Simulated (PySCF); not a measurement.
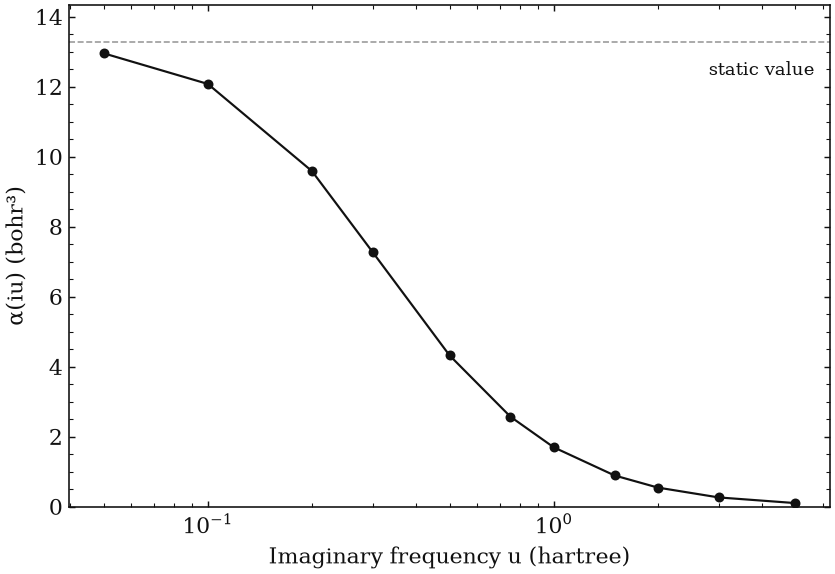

Dipole polarisability at imaginary frequency of In²⁺ ([Kr] 4d¹⁰ 5s). Coupled response at the HSE06 level; PySCF, aug-cc-pVDZ-PP with a 28-electron core potential, unrestricted single determinants, no spin-orbit coupling.

### Describe the response.

The static dipole polarisability is 13.3 bohr³; α(iu) falls to half of it near u = 0.33 hartree. The Casimir–Polder integral gives C₆ = 45.0 hartree bohr⁶ for two such species.
